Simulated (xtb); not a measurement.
**SiICl3 (SMILES Cl[Si](Cl)(Cl)I) at GFN1-xTB**

What is the vertical ionisation energy of SiICl3 at GFN1-xTB? 

The calculation is run with xtb 6.7.1.

11 further runs of the same task are left out: 11 set aside as unsound or not needed.

## (1) The molecule

SiICl3 has 5 atoms, charge 0, and is taken as a singlet. As SMILES, `Cl[Si](Cl)(Cl)I`. Geometry: relaxed at GFN2-xTB.

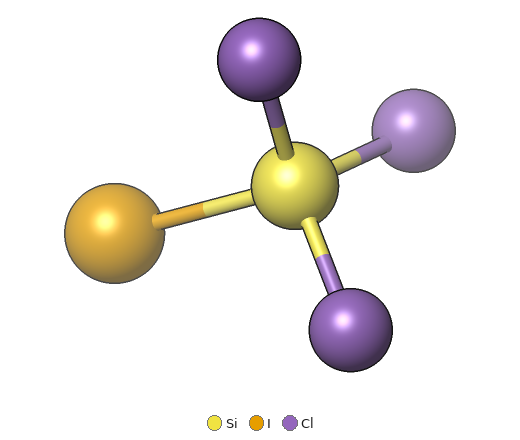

Viewed from a chosen angle; silicon yellow, iodine amber, chlorine purple.

## (2) Energy and gradient at GFN1-xTB

Input file mol.xyz:

```xyz
5
SiICl3
Si    -0.00082    -0.00015    -0.11368
I      0.01212    -0.01768     2.34881
Cl     1.90094     0.01103    -0.75502
Cl    -0.95949     1.65375    -0.72603
Cl    -0.95275    -1.64695    -0.75408
```

Launch:

```bash
xtb --uhf 0 --json --gfn 1 --grad -- mol.xyz > mol.out 2> xtb.err
```

Log:

```text
* xtb version 6.7.1
[...]
          :  # basis functions                  50          :
[...]
          :  # electrons                        32          :
[...]
          :  Hamiltonian                  GFN1-xTB          :
[...]
          :  net charge                          0          :
          :  unpaired electrons                  0          :
[...]
   *** convergence criteria satisfied after 10 iterations ***
[...]
         ::                     SUMMARY                     ::
         :::::::::::::::::::::::::::::::::::::::::::::::::::::
         :: total energy             -18.823448980157 Eh    ::
         :: gradient norm              0.025470015659 Eh/a0 ::
         :: HOMO-LUMO gap              6.531947774907 eV    ::
         ::.................................................::
         :: SCC energy               -18.878952479317 Eh    ::
         :: -> electrostatic           0.003921742267 Eh    ::
         :: repulsion energy           0.059232078780 Eh    ::
         :: dispersion energy         -0.003728579620 Eh    ::
         :: halogen bond corr.         0.000000000000 Eh    ::
         :: add. restraining           0.000000000000 Eh    ::
         :: total charge               0.000000000000 e     ::
         :::::::::::::::::::::::::::::::::::::::::::::::::::::
[...]
        16        2.0000           -0.4220379             -11.4842 (HOMO)
        17                         -0.1819932              -4.9523 (LUMO)
[...]
     #   Z sym  total        # sym  WBO       # sym  WBO       # sym  WBO
 ---------------------------------------------------------------------------
     1  14 Si   5.253 --     5 Cl   1.326     3 Cl   1.325     4 Cl   1.325
                             2 I    1.277
     2  53 I    1.392 --     1 Si   1.277
     3  17 Cl   1.426 --     1 Si   1.325
     4  17 Cl   1.426 --     1 Si   1.325
     5  17 Cl   1.427 --     1 Si   1.326
 ---------------------------------------------------------------------------
[...]
          | TOTAL ENERGY              -18.823448980157 Eh   |
          | GRADIENT NORM               0.025470015659 Eh/α |
          | HOMO-LUMO GAP               6.531947774907 eV   |
           -------------------------------------------------
[...]
```

Standard error:

```text
normal termination of xtb
```

Run time: 0.084 s. Hardware: 1 thread of AMD EPYC, shared host.

## (3) The doublet cation, same level

Input file in.coord:

```
$coord angs
    -0.0008200    -0.0001500    -0.1136800  Si
     0.0121200    -0.0176800     2.3488100  I
     1.9009400     0.0110300    -0.7550200  Cl
    -0.9594900     1.6537500    -0.7260300  Cl
    -0.9527500    -1.6469500    -0.7540800  Cl
$end
```

Launch:

```bash
xtb in.coord --gfn 1 --grad -c 1 -u 1 > run.log
```

Log:

```text
* xtb version 6.7.1
[...]
          :  # basis functions                  50          :
[...]
          :  # electrons                        31          :
[...]
          :  Hamiltonian                  GFN1-xTB          :
[...]
          :  net charge                          1          :
          :  unpaired electrons                  1          :
[...]
   *** convergence criteria satisfied after 19 iterations ***
[...]
         ::                     SUMMARY                     ::
         :::::::::::::::::::::::::::::::::::::::::::::::::::::
         :: total energy             -18.289433217280 Eh    ::
         :: gradient norm              0.022835524093 Eh/a0 ::
         :: HOMO-LUMO gap              6.772665731972 eV    ::
         ::.................................................::
         :: SCC energy               -18.344936716440 Eh    ::
         :: -> electrostatic           0.092294435807 Eh    ::
         :: repulsion energy           0.059232078780 Eh    ::
         :: dispersion energy         -0.003728579620 Eh    ::
         :: halogen bond corr.         0.000000000000 Eh    ::
         :: add. restraining           0.000000000000 Eh    ::
         :: total charge               1.000000000030 e     ::
         :::::::::::::::::::::::::::::::::::::::::::::::::::::
[...]
        16        1.5856           -0.6325845             -17.2135 (HOMO)
        17                         -0.3836936             -10.4408 (LUMO)
[...]
     #   Z sym  total        # sym  WBO       # sym  WBO       # sym  WBO
 ---------------------------------------------------------------------------
     1  14 Si   5.215 --     5 Cl   1.371     3 Cl   1.370     4 Cl   1.369
                             2 I    1.106
     2  53 I    1.305 --     1 Si   1.106
     3  17 Cl   1.515 --     1 Si   1.370
     4  17 Cl   1.515 --     1 Si   1.369
     5  17 Cl   1.516 --     1 Si   1.371
 ---------------------------------------------------------------------------
[...]
          | TOTAL ENERGY              -18.289433217280 Eh   |
          | GRADIENT NORM               0.022835524093 Eh/α |
          | HOMO-LUMO GAP               6.772665731972 eV   |
           -------------------------------------------------
[...]
```

Standard error:

```text
normal termination of xtb
```

Wall time 0.1 s (1 thread of AMD EPYC, shared host).

## (4) Results

At GFN1-xTB:

| quantity | value |
| --- | --- |
| singlet SiICl3: total energy | -18.82345 Eh |
| singlet SiICl3: dipole moment | 0.40 D |
| singlet SiICl3: HOMO energy | -11.48 eV |
| singlet SiICl3: LUMO energy | -4.95 eV |
| singlet SiICl3: HOMO–LUMO gap | 6.53 eV |
| singlet SiICl3: dispersion energy | -9.79 kJ/mol |
| singlet SiICl3: largest force on an atom | 0.817 eV/Å |
| doublet cation: total energy | -18.28943 Eh |
| doublet cation: HOMO energy (partly filled) | -17.21 eV |
| doublet cation: LUMO energy | -10.44 eV |
| doublet cation: dispersion energy | -9.79 kJ/mol |
| doublet cation: largest force on an atom | 0.867 eV/Å |
| vertical ionisation energy (to the doublet cation) | 14.531 eV |

**Reading.** Removing an electron at fixed nuclei costs 14.53 eV (1402 kJ/mol). The largest force (singlet SiICl3) is 0.82 eV/Å: the shape isn't a stationary point for this species at this level. No empirical shift is applied, and without it xTB methods put this difference several eV too high. Mulliken charges (singlet SiICl3) run from -0.11 on Cl4 to +0.38 on Si1. Mulliken charges (doublet cation) run from +0.12 on Cl5 to +0.41 on Si1.
